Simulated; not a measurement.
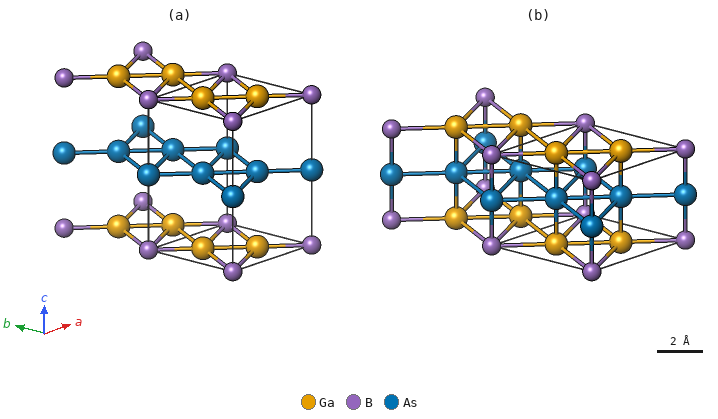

The structure of solid Ga₂BAs₃ (a generated structure, set up in P6/mmm) (coarse preliminary run) before (left) and after (right) a relaxation, at one scale.

The picture is a ball-and-stick view of the cell of the calculation, repeated 1 × 2 × 1 with one cell outlined, seen from a free direction.

These are results of DFT PBE, scalar-relativistic, plane waves, PAW, not measurements. Settings: plane-wave cutoff 420 eV; k-point mesh 6 × 6 × 2; occupations gaussian; smearing width 0.1 eV; no spin polarisation; cell and atoms relaxed; force threshold 0.04 eV/Å; at most 70 steps.

> What changed between the two?

The atoms keep their places relative to the cell (all moves are under 0.005 Å). The volume changes by −14.6 %, with a = b 4.277 → 5.077 Å (+18.7 %), c 7.939 → 4.810 Å (−39.4 %). Among the contacts that change: As–Ga 3.970 → 2.405 Å, As–B 3.970 → 2.405 Å, As–As 2.469 → 2.931 Å, Ga–Ga 2.469 → 2.931 Å. New near contacts form: As–B (3.97 → 2.41 Å), As–Ga (3.97 → 2.41 Å). The space group stays P6/mmm (No. 191). The energy falls by 729 meV per atom in 13 accepted moves (16 points after the start). All forces vanish by symmetry, so only the cell relaxes. The pressure goes from 12.96 to −0.01 GPa. The line search rejected the trial step at point 9 of the run, counted from 0. At 2 points the geometry stayed and the basis and grid were re-selected for the new cell (energy shift of 12.4 meV per atom at most each time).

Limits of the set-up: the k-point mesh may be coarse for a cell with partly filled bands.

Run time: the PBE cell relaxation behind this (6 atoms in its input) took 2.4 min (wall time) on one thread of Intel Xeon at 2.7 GHz, with a peak memory of 0.46 GiB. Launch command: `dft run input.yaml --threads 1 --pin off --max-ram 2560MiB --backend cpu --events-out ev --progress --plain --runs-dir out`. The host was shared, so the time is rough. The program was a development build.
